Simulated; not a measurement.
# AlIn (built on the sites of a database entry of ScBi), mode at q = (0.25, -0.5, -0.25) of 55.2i cm⁻¹, pattern of space group no. 121: energy from the parent against largest atomic shift, fitted and tested on a withheld row

System: AlIn (built on the sites of a database entry of ScBi), mode at q = (0.25, -0.5, -0.25) of 55.2i cm⁻¹, pattern of space group no. 121, 4 Al and 4 In in the cell. Cell as run: a = 5.704, b = 5.704, c = 6.985 Å, angles 65.9, 65.9, 90.0°, 8 atoms. From the study “AlIn (built on the sites of a database entry of ScBi): a soft mode frozen in”.

Method: DFT PBEsol, scalar-relativistic, plane waves, PAW. Settings shared by all rows: cutoff 420 eV, Methfessel-Paxton occupations, smearing width 0.2 eV. Each path keeps the symmetry of its pattern, so a lower phase may lie along a pattern not tried. The starting cell was built on a prototype and not taken from a measurement, so the phase need not exist.

The table, with one value held back:

```tsv
largest atomic shift (Å)	energy from the parent (meV/atom)
0	0.00
0.04	-0.50
0.08	-1.99
0.14	-5.96
0.22	?
0.32	-26.81
0.45	-42.93
0.6	-44.25
```

**Question.** Choose a law, fit it, and give the withheld energy from the parent (largest atomic shift = 0.22 Å).

**Law.** Measured from the parent, where it is zero, the energy is expanded in even powers of the amplitude, as for a mode whose two signs are alike. In symbols, E = c2 u² + c4 u⁴ + c6 u⁶, with energy from the parent in meV/atom.

**Fit.** Least squares on 6 rows gives c2 = -308.635, c4 = 428.38 and c6 = 243.03.

```tsv
largest atomic shift (Å)	computed	fit	computed − fit
0.04	-0.50	-0.493	-0.007
0.08	-1.99	-1.958	-0.032
0.14	-5.96	-5.883	-0.077
0.32	-26.81	-26.851	0.041
0.45	-42.93	-42.914	-0.016
0.6	-44.25	-44.252	0.002
```

The quadratic term is negative, so the parent is unstable along this mode; the fit's minimum lies at u = 0.538 Å, 47.6 meV/atom down.

**Prediction.** At largest atomic shift = 0.22 Å the law predicts -13.907 meV/atom. The computed value is -13.99 meV/atom, 0.083 below the prediction (0.6 % of it). The row lies between fitted rows, so this is an interpolation. The miss is 2.1 times the rms residual of the fit, 0.039.

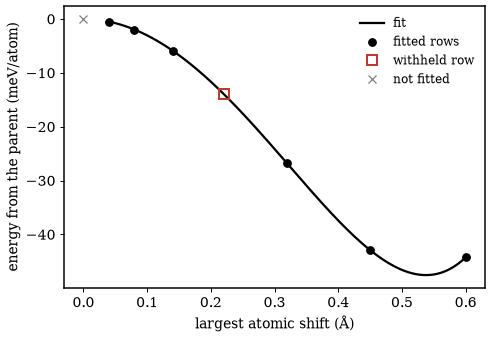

The rows, the fitted law and the withheld row.

Wall times in the study that this comes from, which may hold more runs than are used here (PBEsol, AlIn, cutoff 420 eV), all on 4 threads of Intel Xeon 6975P-C (Granite Rapids), shared host:

| run | atoms | k-mesh | q-mesh | runs | wall time |
| --- | --- | --- | --- | --- | --- |
| SCF | 2 | 6×6×6 | – | 1 | 0.31 s |
| cell relaxation | 2 | 6×6×6 | – | 1 | 1.2 s |
| cell relaxation | 2 | 12×12×12 | – | 2 | 1.3 to 1.5 s each |
| DFPT phonons | 2 | 12×12×12 | – | 1 | 4.8 s |
| DFPT phonons | 2 | 12×12×12 | 4×4×4 | 1 | 2 min |
| SCF | 8 | 8×8×8 | – | 26 | 3.9 to 7.5 s each |
| cell relaxation | 8 | 8×8×8 | – | 3 | 20 to 70 s each |
| cell relaxation | 8 | 10×10×10 | – | 1 | 91 s |
| DFPT phonons | 8 | 10×10×10 | – | 1 | 8.7 min |
| DFPT phonons | 8 | 8×8×8 | – | 1 | 4.4 min |

[Logs are printed without paths, hosts, clocks, repeated set-up lines and the standing remarks that a program may print on its own settings, such as how far it seeks lower states.]

[Hosts, paths, dates, database ids (printed as entryN), source tags and the programs' standing remarks are cut or masked in the printed files.]
